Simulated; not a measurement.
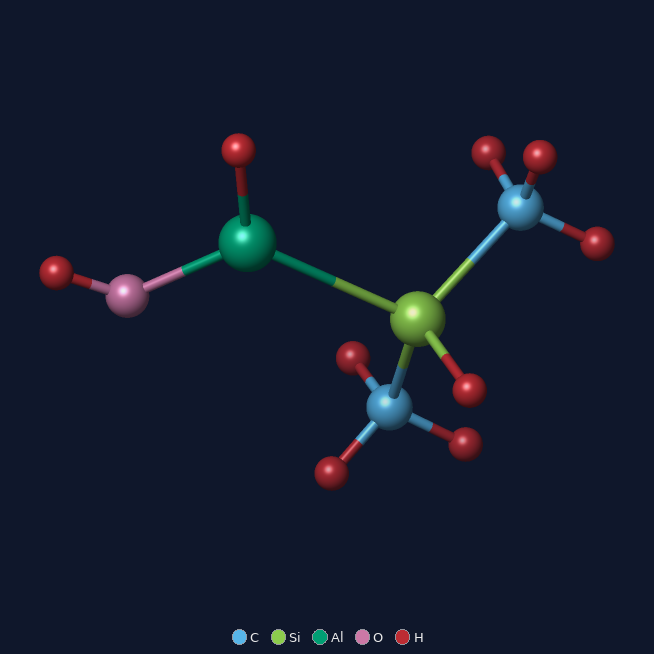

The structure as it stands in the input.

The calculation was set up as follows.

```yaml
crystal:
  periodic: [false, false, false]
  atoms:
    - {symbol: C, position_ang: [-1.613538, -0.072072, 0.915775]}
    - {symbol: Si, position_ang: [0.195147, 0.302601, 0.558884]}
    - {symbol: C, position_ang: [1.287948, -1.105967, 1.172981]}
    - {symbol: Al, position_ang: [0.577615, 0.793872, -1.816046]}
    - {symbol: O, position_ang: [-0.820221, 1.013255, -2.766106]}
    - {symbol: H, position_ang: [-1.935136, -0.973640, 0.388804]}
    - {symbol: H, position_ang: [-2.254804, 0.748626, 0.587558]}
    - {symbol: H, position_ang: [-1.774514, -0.226803, 1.986013]}
    - {symbol: H, position_ang: [0.577568, 1.528635, 1.332620]}
    - {symbol: H, position_ang: [1.143642, -1.262524, 2.245367]}
    - {symbol: H, position_ang: [2.345713, -0.891773, 1.003631]}
    - {symbol: H, position_ang: [1.048784, -2.041992, 0.661900]}
    - {symbol: H, position_ang: [1.990929, 0.934232, -2.544601]}
    - {symbol: H, position_ang: [-0.782032, 1.224252, -3.698181]}
basis:
  gaussian: {orbitals: "6-31G*"}
hamiltonian: {xc: {name: BLYP}}
md: {timestep: 0.5 fs, n_steps: 30, ensemble: nve, temperature: 300, initial_velocities: maxwell_boltzmann, seed: 657}
```

It was started with:

```sh
dft run in.yaml --threads 4 --pin off --events-out ev --progress --plain --max-ram 10444MiB
```

Output (its end):

```
mean field -18740.50387701 eV, -688.7008147103 hartree, gradient 9.4e-6 eV, S^2 0.000000; 1 other end points of the search recorded, 0 dependent functions left out
the calculation of the forces begins
reference -18740.50426374 eV, -688.7008289224 hartree; 28, 28 occupied and 73, 73 virtual orbitals, 1283 factors
md step    30: t =    15.00 fs  T =   157.1 K  F+E_penalty+E_count = -18740.50387701 eV  E_kin = 0.243711 eV  conserved = -18740.26016590 eV  (30 SCF iters)
Total energy: -18740.50426374 eV, -688.7008289224 hartree
Atom 0 at    -1.589099    -0.058841     0.923401 Å, force    -1.508292     0.179042     0.475573 eV/Å
Atom 1 at     0.173591     0.303424     0.505676 Å, force     1.186492     0.049569     1.553096 eV/Å
Atom 2 at     1.338521    -1.113246     1.186955 Å, force     0.091933    -0.686523     0.169352 eV/Å
Atom 3 at     0.567376     0.782516    -1.765480 Å, force     0.013313     0.352720    -1.263724 eV/Å
Atom 4 at    -0.830011     1.042260    -2.797963 Å, force     0.328194     0.007489    -0.663728 eV/Å
Atom 5 at    -1.944745    -1.019497     0.537102 Å, force    -0.157770    -0.244206    -0.048862 eV/Å
Atom 6 at    -2.283756     0.733038     0.526514 Å, force     0.449645    -0.433734     0.208596 eV/Å
Atom 7 at    -1.700605    -0.058167     2.036616 Å, force    -0.044948    -0.104316    -0.454302 eV/Å
Atom 8 at     0.408895     1.462253     1.463948 Å, force     0.291514     0.133403    -0.410378 eV/Å
Atom 9 at     1.162905    -1.256292     2.302458 Å, force     0.098903     0.064866    -1.001418 eV/Å
Atom 10 at     2.449428    -1.024651     1.034471 Å, force    -0.683299     0.397803     0.068290 eV/Å
Atom 11 at     1.081747    -2.072171     0.657304 Å, force    -0.028294     0.375830     0.461919 eV/Å
Atom 12 at     2.028014     0.859245    -2.436845 Å, force    -0.009552    -0.002053    -0.061743 eV/Å
Atom 13 at    -0.705501     1.164998    -3.781221 Å, force    -0.027840    -0.089890     0.967330 eV/Å
Dipole moment:     0.016569    -0.124639    -0.139323 e Å
```

The calculation finished and met its thresholds.

The calculation behind this (14 atoms in its input) took 27 s of wall time on 4 threads of Intel Xeon Platinum 8488C. The host was shared, so the time is rough. The program was a development build.
